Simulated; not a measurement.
## Electronic structure of C$_{2}$H$_{7}$AlOS in real space

The calculation's input:

```
crystal:
  periodic: [false, false, false]
  atoms:
    - { symbol: Al, position_ang: [-0.3988, 1.1141, 2.1059] }
    - { symbol: C, position_ang: [-0.2282, -0.2877, 0.7418] }
    - { symbol: O, position_ang: [0.5773, 0.1924, -0.3039] }
    - { symbol: C, position_ang: [0.7599, -0.7524, -1.3333] }
    - { symbol: S, position_ang: [-0.6799, -0.5334, -2.5262] }
    - { symbol: H, position_ang: [0.8318, 1.7701, 2.8405] }
    - { symbol: H, position_ang: [-1.8772, 1.7254, 2.4286] }
    - { symbol: H, position_ang: [-1.2004, -0.5275, 0.3598] }
    - { symbol: H, position_ang: [0.2422, -1.1387, 1.2992] }
    - { symbol: H, position_ang: [1.6408, -0.6056, -1.8531] }
    - { symbol: H, position_ang: [0.6845, -1.8152, -0.9411] }
    - { symbol: H, position_ang: [-0.2751, 0.8035, -2.7842] }
basis:
  gaussian: { orbitals: def2-SVP }
hamiltonian:
  xc: pbe0
  dispersion: d4
relax:
  f_tol: 0.015
  max_steps: 40
output:
  orbitals: {}
```

Launched as:

```sh
dft run input.yaml --threads 2 --pin off --max-ram 3072MiB --backend cpu --events-out ev --progress --plain --runs-dir out
```

The fields are those of the relaxed geometry.

Computed with RKS PBE0-D4/def2-SVP.

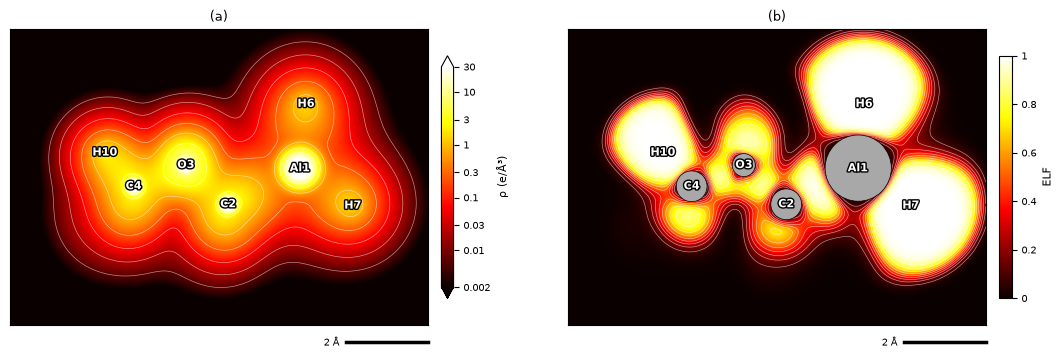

Figure 1. (a) electron density; (b) electron localisation function on the plane of atoms Al1, C2 and O3. Grey discs cover the atomic cores in the ELF map.

**Read the bonding off the picture.**

- The section cuts through Al, C, O and H sites.
- C–O (1.38 Å): ρ at the midpoint is about 2.2 e/Å³, with its minimum of 1.9 e/Å³ about 0.5 Å from C; the ELF peaks at about 0.90 between the atoms (a polar covalent bond).
- C–Al (1.97 Å): ρ is about 0.74 e/Å³ halfway; the ELF peaks at about 1 between the atoms, as expected for a shared but strongly polarised pair.
- C–H (1.10 Å): ρ is about 2 e/Å³ halfway; the ELF climbs to about 1 towards the hydrogen, as it does in any bond to H (an ordinary covalent bond to hydrogen).
- Al–H (1.59 Å): ρ at the midpoint is about 0.54 e/Å³; the ELF climbs to about 1 towards the hydrogen.
- The ELF also peaks beside O3, away from the bonds: lone-pair regions.

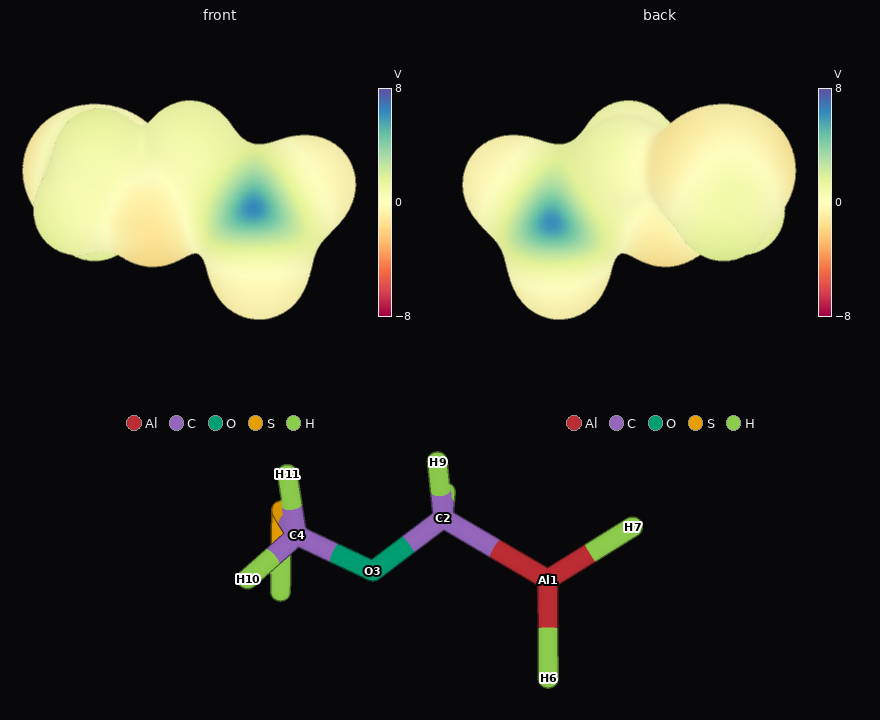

Figure 2. The molecular electrostatic potential painted on the density surface at 0.004 e/bohr³, seen from the front and from behind; red is negative and blue positive. The bare structure is drawn below in the same view.

**Describe the electrostatic potential map.**

The most negative region (about −1.5 V, or −35 kcal/mol for a unit charge) lies over O3, the most positive (about +5.8 V, or +134 kcal/mol for a unit charge) over Al1. O3 is a likely acceptor of a hydrogen bond.

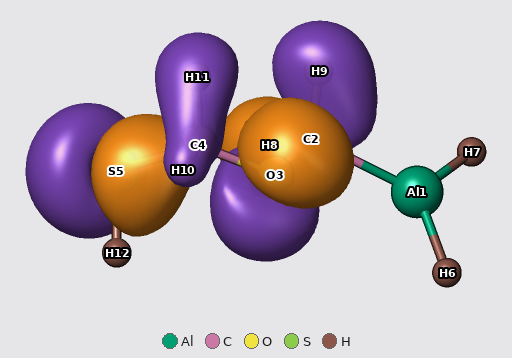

Figure 3. The HOMO−1 at ±0.08 Å⁻³ᐟ² (orange and purple are the two phases), seen at a tilt.

**What is the character of this orbital?**

By Hirshfeld shares it lies mainly on O3 (about 50 %), S5 (about 20 %), C2 (about 10 %) and C4 (about 10 %). Its energy is −7.58 eV.

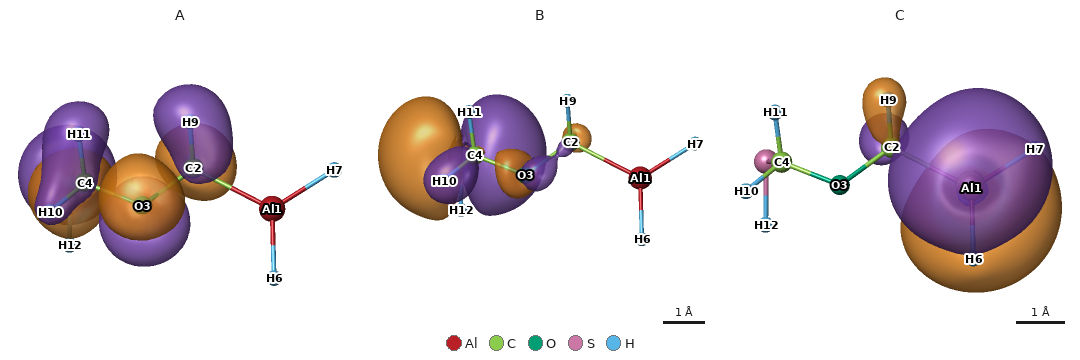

Figure 4. Three frontier orbitals at ±0.08 Å⁻³ᐟ² (orange and purple are the two phases), in no order.

**Order the three orbitals by energy and name them.**

A is the HOMO−1 (−7.58 eV). Its weight (Hirshfeld) is mainly on O3 (about 50 %), S5 (about 20 %), C2 (about 10 %) and C4 (about 10 %). B is the HOMO (−7.01 eV). Its weight (Hirshfeld) is mainly on S5 (about 85 %); largely a lone pair of S5. C is the LUMO (−1.40 eV). It lies mainly on Al1 (about 80 %).

**What is the HOMO–LUMO gap?**

5.61 eV between the orbital energies.

The PBE0-D4/def2-SVP relaxation behind this (12 atoms in its input) needed 84 s (wall time) on 2 threads of Arm Neoverse V1, with a peak memory of 0.26 GiB. The host was shared, and the program was a development build.
